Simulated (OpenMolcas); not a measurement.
**A workflow on [CHO2]− (SMILES O=C[O-])**

Aim: a single-point energy (UHF/STO-3G), then a single-point energy (CASSCF(4,4)/STO-3G), then the energy (CASPT2(4,4)/STO-3G), then the energy (SC-NEVPT2(4,4)/STO-3G), then the energy (MRCI(4,4)/STO-3G) of [CHO2]−. 

The results are computed with OpenMolcas 26.06.

3 further runs of the same task are left out: 1 for a known fault of the program, 2 that didn't finish.

**1. The structure to begin with**

[CHO2]−: 4 atoms, total charge -1, spin state singlet. As SMILES, `O=C[O-]`. The O1–C2 distance was set to 2.180 Å, away from the relaxed value. At this shape a bond of the SMILES string is far longer than usual.

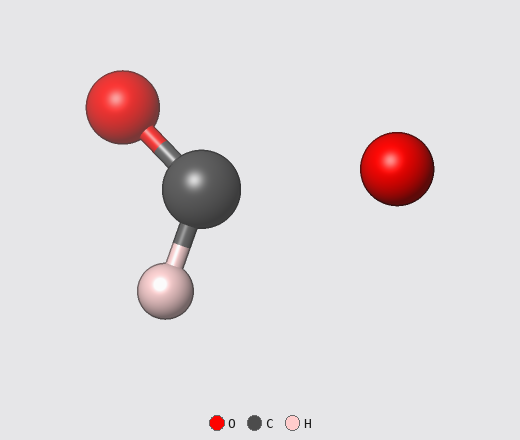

Viewed from a chosen angle; oxygen red, carbon dark grey, hydrogen pink.

**2. A single-point energy at UHF/STO-3G (run 1)**

step1.input reads:

```
* CHO2 Hartree-Fock

&GATEWAY
  BasLib
  $CurrDir
  BasisSet
  O.STO-3G....
  O1 -2.065217 0.052554 0.726202 angstrom
  O3 0.790720 -0.973690 -0.058790 angstrom
  End of Basis
  BasisSet
  C.STO-3G....
  C2 -0.008510 -0.020630 0.007780 angstrom
  End of Basis
  BasisSet
  H.STO-3G....
  H4 0.401570 0.973130 -0.367300 angstrom
  End of Basis

&SEWARD

&SCF
  UHF
  Charge
  -1
  Scramble
  0.25
  PrOrbitals
  1 1
```

The basis set STO-3G is read from a file made from the Basis Set Exchange's data (not shown).

Run with:

```
$ export MOLCAS_MEM=1860
$ pymolcas step1.input > step1.log
```

Log:

```text
--- Start Module: gateway ---
[...]
--- Stop Module: gateway /rc=_RC_ALL_IS_WELL_ ---
--- Start Module: seward ---
[...]
      Basis functions           16
--- Stop Module: seward /rc=_RC_ALL_IS_WELL_ ---
--- Start Module: scf ---
[...]
       Convergence after  65 Iterations
[...]
::    Total SCF energy                               -185.2962872979
[...]
      Total spin, S                                     0.6330620965
[...]
      Total electronic charge=   24.000000
      Total            charge=   -1.000000
[...]
      Dipole Moment (debye):
      Origin of the operator (angstrom)=   -0.4463   -0.3111    0.2311
                   X= -6.1443E-01               Y= -1.3923E-01               Z=  1.8501E-01           Total=  6.5661E-01
      Center of Charge (angstrom)
[...]
--- Stop Module: scf /rc=_RC_ALL_IS_WELL_ ---
[...]
```

Run time: 2.8 s. Hardware: 1 thread of Arm Neoverse V1, shared host; peak memory 0.37 GiB.

**3. The energy at CASSCF(4,4)/STO-3G (run 2)**

step2.inp reads:

```
&gateway
 baslib=$CurrDir
 basisset
 O.STO-3G....
 O1 -2.065217 0.052554 0.726202 angstrom
 O3 0.790720 -0.973690 -0.058790 angstrom
 End of Basis
 basisset
 C.STO-3G....
 C2 -0.008510 -0.020630 0.007780 angstrom
 End of Basis
 basisset
 H.STO-3G....
 H4 0.401570 0.973130 -0.367300 angstrom
 End of Basis

&seward

&rasscf
 fileorb=$CurrDir/step1.UnaOrb
 spin=1
 nactel=4 0 0
 inactive=10
 ras2=4
 orblisting=Nothing
 orbappear=Compact
```

The basis set STO-3G is read from a file made from the Basis Set Exchange's data (not shown).

Run with:

```
$ export MOLCAS_MEM=1860
$ pymolcas step2.inp > step2.log
```

Log:

```text
--- Start Module: gateway ---
[...]
--- Stop Module: gateway /rc=_RC_ALL_IS_WELL_ ---
--- Start Module: seward ---
[...]
      Basis functions           16
--- Stop Module: seward /rc=_RC_ALL_IS_WELL_ ---
--- Start Module: rasscf ---
[...]
      Number of active orbitals                  4
[...]
      Spin quantum number                      0.0
[...]
      Active orbitals                            4
[...]
      Number of CSFs                            20
[...]
      Number of root(s) required                 1
[...]
      Convergence after 24 iterations
[...]
      printout of CI-coefficients larger than  0.05 for root  1
      energy=    -185.339944
      conf/sym  1111     Coeff  Weight
             1  2200  -0.94959 0.90172
             6  2020   0.17769 0.03157
            10  udud  -0.07868 0.00619
            14  0202   0.23723 0.05628
            20  0022  -0.05048 0.00255
      Natural orbitals and occupation numbers for root  1
      sym 1:   1.875661   1.922333   0.075066   0.126939
      ************************************************************************************************************************
      *                                                    Final results                                                     *
[...]
::    RASSCF root number  1 Total energy:   -185.33994386
[...]
      Total electronic charge=   24.000000
      Total            charge=   -1.000000
[...]
      Dipole Moment (debye):
      Origin of the operator (angstrom)=   -0.4463   -0.3111    0.2311
                   X=  2.0972E+00               Y= -4.5266E-01               Z= -6.4562E-01           Total=  2.2405E+00
      Center of Charge (angstrom)
[...]
--- Stop Module: rasscf /rc=_RC_ALL_IS_WELL_ ---
[...]
```

It took 1.9 s on 1 thread of Arm Neoverse V1, shared host; peak memory 0.37 GiB.

**4. A single-point energy at CASPT2(4,4)/STO-3G (run 3)**

step3.inp reads:

```
&GATEWAY
  BasLib
  $CurrDir
  BasisSet
  O.STO-3G....
  O1 -2.065217 0.052554 0.726202 angstrom
  O3 0.790720 -0.973690 -0.058790 angstrom
  End of Basis
  BasisSet
  C.STO-3G....
  C2 -0.008510 -0.020630 0.007780 angstrom
  End of Basis
  BasisSet
  H.STO-3G....
  H4 0.401570 0.973130 -0.367300 angstrom
  End of Basis

&SEWARD

&RASSCF
  FileOrb
  $CurrDir/step2.RasOrb
  Spin
  1
  Nactel
  4 0 0
  Inactive
  10
  Ras2
  4
  OrbListing
  Nothing
  OrbAppear
  Compact

&CASPT2
  Imaginary
  0.1
  Frozen
  3
```

The basis set STO-3G is read from a file made from the Basis Set Exchange's data (not shown).

Run with:

```
$ export MOLCAS_MEM=1860
$ pymolcas step3.inp > step3.log
```

Log:

```text
--- Start Module: gateway ---
[...]
--- Stop Module: gateway /rc=_RC_ALL_IS_WELL_ ---
[...]
      Basis functions           16
[...]
--- Start Module: rasscf ---
[...]
      Number of active orbitals                  4
[...]
      Spin quantum number                      0.0
[...]
      Active orbitals                            4
[...]
      Number of CSFs                            20
[...]
      Number of root(s) required                 1
[...]
      Convergence after  4 iterations
[...]
      printout of CI-coefficients larger than  0.05 for root  1
      energy=    -185.339944
      conf/sym  1111     Coeff  Weight
             1  2200  -0.94959 0.90172
             6  2020   0.17769 0.03157
            10  udud  -0.07868 0.00619
            14  0202   0.23723 0.05628
            20  0022  -0.05048 0.00255
      Natural orbitals and occupation numbers for root  1
      sym 1:   1.875661   1.922333   0.075066   0.126940
      ************************************************************************************************************************
      *                                                    Final results                                                     *
[...]
::    RASSCF root number  1 Total energy:   -185.33994386
[...]
      Total electronic charge=   24.000000
      Total            charge=   -1.000000
[...]
      Dipole Moment (debye):
      Origin of the operator (angstrom)=   -0.4463   -0.3111    0.2311
                   X=  2.0972E+00               Y= -4.5267E-01               Z= -6.4563E-01           Total=  2.2405E+00
      Center of Charge (angstrom)
[...]
--- Stop Module: rasscf /rc=_RC_ALL_IS_WELL_ ---
--- Start Module: caspt2 ---
[...]
 ###    WARNING: User changed nr of frozen orbitals.                         ###
 ###############################################################################
[...]
      E2 (Variational):          -0.0677405939
      Total energy:            -185.4076844495
[...]
      Reference weight:           0.97063
[...]
::    CASPT2 Root  1     Total energy:   -185.40768445
[...]
--- Stop Module: caspt2 /rc=_RC_ALL_IS_WELL_ ---
[...]
```

Wall time 1.6 s (1 thread of Arm Neoverse V1, shared host); peak memory 0.37 GiB.

**5. A single-point energy at SC-NEVPT2(4,4)/STO-3G (run 4)**

step4.inp reads:

```
* CHO2 NEVPT2
>>> EXPORT MOLCAS_PRINT=2

&gateway
 baslib=$CurrDir
 basisset
 O.STO-3G....
 O1 -2.065217 0.052554 0.726202 angstrom
 O3 0.790720 -0.973690 -0.058790 angstrom
 End of Basis
 basisset
 C.STO-3G....
 C2 -0.008510 -0.020630 0.007780 angstrom
 End of Basis
 basisset
 H.STO-3G....
 H4 0.401570 0.973130 -0.367300 angstrom
 End of Basis

&seward

&rasscf
 fileorb=$CurrDir/step2.RasOrb
 spin=1
 nactel=4 0 0
 inactive=10
 ras2=4
 orblisting=Nothing
 orbappear=Compact

&caspt2
 sc-nevpt2
 frozen=3
```

The basis set STO-3G is read from a file made from the Basis Set Exchange's data (not shown).

Run with:

```
$ export MOLCAS_MEM=1860
$ pymolcas step4.inp > step4.log
```

Log:

```text
--- Start Module: gateway ---
[...]
--- Stop Module: gateway /rc=_RC_ALL_IS_WELL_ ---
[...]
      Basis functions           16
[...]
--- Start Module: rasscf ---
[...]
      Number of active orbitals                  4
[...]
      Spin quantum number                      0.0
[...]
      Active orbitals                            4
[...]
      Number of CSFs                            20
[...]
      Number of root(s) required                 1
[...]
      Convergence after  4 iterations
[...]
      printout of CI-coefficients larger than  0.05 for root  1
      energy=    -185.339944
      conf/sym  1111     Coeff  Weight
             1  2200  -0.94959 0.90172
             6  2020   0.17769 0.03157
            10  udud  -0.07868 0.00619
            14  0202   0.23723 0.05628
            20  0022  -0.05048 0.00255
      Natural orbitals and occupation numbers for root  1
      sym 1:   1.875661   1.922333   0.075066   0.126940
      ************************************************************************************************************************
      *                                                    Final results                                                     *
[...]
::    RASSCF root number  1 Total energy:   -185.33994386
[...]
      Total electronic charge=   24.000000
      Total            charge=   -1.000000
[...]
      Dipole Moment (debye):
      Origin of the operator (angstrom)=   -0.4463   -0.3111    0.2311
                   X=  2.0972E+00               Y= -4.5267E-01               Z= -6.4563E-01           Total=  2.2405E+00
      Center of Charge (angstrom)
[...]
--- Stop Module: rasscf /rc=_RC_ALL_IS_WELL_ ---
--- Start Module: caspt2 ---
[...]
 ###    WARNING: User changed nr of frozen orbitals.                         ###
 ###############################################################################
[...]
      E2 (Variational):          -0.0666979385
[...]
      E2 (Variational):          -0.0663824240
      Total energy:            -185.4063262797
[...]
      Reference weight:           0.97163
[...]
::    SC-NEVPT2 Root  1     Total energy:   -185.40632628
[...]
--- Stop Module: caspt2 /rc=_RC_ALL_IS_WELL_ ---
[...]
```

Wall time 1.7 s (1 thread of Arm Neoverse V1, shared host); peak memory 0.37 GiB.

**6. The energy at MRCI(4,4)/STO-3G (run 5)**

step5.inp reads:

```
&GATEWAY
 BasLib = $CurrDir
 BasisSet
 O.STO-3G....
 O1 -2.065217 0.052554 0.726202 angstrom
 O3 0.790720 -0.973690 -0.058790 angstrom
 End of Basis
 BasisSet
 C.STO-3G....
 C2 -0.008510 -0.020630 0.007780 angstrom
 End of Basis
 BasisSet
 H.STO-3G....
 H4 0.401570 0.973130 -0.367300 angstrom
 End of Basis

&SEWARD

&RASSCF
 FileOrb = $CurrDir/step2.RasOrb
 Spin = 1
 Nactel = 4 0 0
 Inactive = 10
 Ras2 = 4
 OrbListing = Nothing
 OrbAppear = Compact

&MOTRA
 LumOrb
 Frozen = 3

&GUGA
 Electrons = 18
 Spin = 1
 Inactive = 7
 Active = 4
 CIAll = 1

&MRCI
 SDCI
```

The basis set STO-3G is read from a file made from the Basis Set Exchange's data (not shown).

Run with:

```
$ export MOLCAS_MEM=1860
$ pymolcas step5.inp > step5.log
```

Log:

```text
--- Start Module: gateway ---
[...]
--- Stop Module: gateway /rc=_RC_ALL_IS_WELL_ ---
[...]
      Basis functions           16
[...]
      Number of active orbitals                  4
[...]
      Spin quantum number                      0.0
[...]
      Active orbitals                            4
[...]
      Number of CSFs                            20
[...]
      Number of root(s) required                 1
[...]
      Convergence after  4 iterations
[...]
      printout of CI-coefficients larger than  0.05 for root  1
      energy=    -185.339944
      conf/sym  1111     Coeff  Weight
             1  2200  -0.94959 0.90172
             6  2020   0.17769 0.03157
            10  udud  -0.07868 0.00619
            14  0202   0.23723 0.05628
            20  0022  -0.05048 0.00255
      Natural orbitals and occupation numbers for root  1
      sym 1:   1.875661   1.922333   0.075066   0.126940
      ************************************************************************************************************************
      *                                                    Final results                                                     *
[...]
::    RASSCF root number  1 Total energy:   -185.33994386
[...]
      Dipole Moment (debye):
      Origin of the operator (angstrom)=   -0.4463   -0.3111    0.2311
                   X=  2.0972E+00               Y= -4.5267E-01               Z= -6.4563E-01           Total=  2.2405E+00
      Center of Charge (angstrom)
[...]
      *** WARNING: Default frozen orbitals is overwritten by user input.
      *** Default values:   3
[...]
--- Start Module: guga ---
[...]
--- Stop Module: guga /rc=_RC_ALL_IS_WELL_ ---
--- Start Module: mrci ---
[...]
       (But an ACPF correction will be computed)
       USE THE DEFAULT ACPF G-VALUE GFAC=  0.11111111111111110
[...]
                      CI ENERGY:  -185.43239645
[...]
                ACPF CORRECTION:    -0.01100163
[...]
      Total electronic charge=   24.000000
      Total            charge=   -1.000000
[...]
     ACPF CORRECTION:     -0.01100163
[...]
  CI State   1     Total energy:   -185.43239645     QDav:     -0.01256372     QACPF:     -0.01100163
[...]
--- Stop Module: mrci /rc=_RC_ALL_IS_WELL_ ---
[...]
```

Wall time 3.6 s (1 thread of Arm Neoverse V1, shared host); peak memory 0.37 GiB.

**7. Results**

```
                                                                quantity          value
                                         run 1, UHF/STO-3G: total energy  -185.29629 Eh
                                          run 1, UHF/STO-3G: HOMO energy        4.10 eV
                                          run 1, UHF/STO-3G: LUMO energy       17.55 eV
run 1, UHF/STO-3G: HOMO–LUMO gap (to an unbound level, set by the basis)       13.44 eV
                                                 run 1, UHF/STO-3G: ⟨S²⟩          1.034
                                 run 2, CASSCF(4,4)/STO-3G: total energy  -185.33994 Eh
                                 run 3, CASPT2(4,4)/STO-3G: total energy  -185.40768 Eh
                              run 4, SC-NEVPT2(4,4)/STO-3G: total energy  -185.40633 Eh
                                   run 5, MRCI(4,4)/STO-3G: total energy  -185.43240 Eh
```

What this shows: ⟨S²⟩ (run 1, UHF/STO-3G) is 1.03 where a pure singlet has 0.00: the reference is spin-contaminated. The HOMO (run 1, UHF/STO-3G) lies at positive energy, 4.10 eV: the electron is unbound at this level or held by a compact basis; values depend on the basis. Mulliken charges (run 3, CASPT2(4,4)/STO-3G) of the CASSCF density run from -0.48 on O1 to -0.09 on C2; they depend strongly on the basis.
